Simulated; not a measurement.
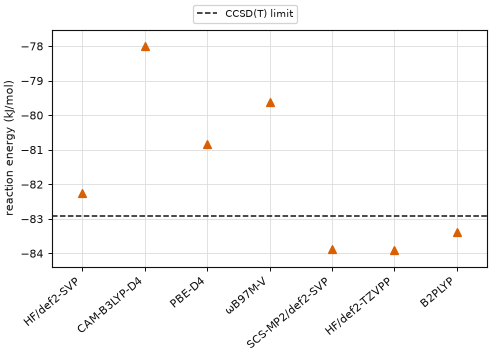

Electronic reaction energy of C₂H₇BO (CBOC) + HBr (Br) → CH₄BBrO (COBBr) + CH₄ (C) (SMILES in brackets) at several levels (functionals in def2-TZVPP unless a basis is named), isolated molecules at PBE0-D4 triple-zeta geometries, minima by their frequencies, no zero-point or thermal terms. The line is frozen-core CCSD(T) at the basis limit (MP2 extrapolated from triple and quadruple zeta, plus CCSD(T) less MP2 in a smaller set). B2PLYP holds a correlation term that converges slowly with the basis, so part of the distance to the limit is basis error. No dispersion term is added to B2PLYP. The distance of HF/def2-SVP and SCS-MP2/def2-SVP to the limit includes basis error.

What range do the values span, the line included?

Answer. From −83.9 kJ/mol (HF/def2-TZVPP) to −78.0 kJ/mol (CAM-B3LYP-D4).

Give the values.

Answer.
```tsv
level	kJ/mol	less CCSD(T) limit
HF/def2-SVP	−82.3	0.7
CAM-B3LYP-D4	−78.0	4.9
PBE-D4	−80.8	2.1
ωB97M-V	−79.6	3.3
SCS-MP2/def2-SVP	−83.9	−1.0
HF/def2-TZVPP	−83.9	−1.0
B2PLYP	−83.4	−0.5
CCSD(T) limit	−82.9	0.0
```

Known limits of this run: no scalar relativity up to krypton; outer-core shells are correlated without core-valence functions, which makes the correlated values less sure; one conformer of each flexible molecule.
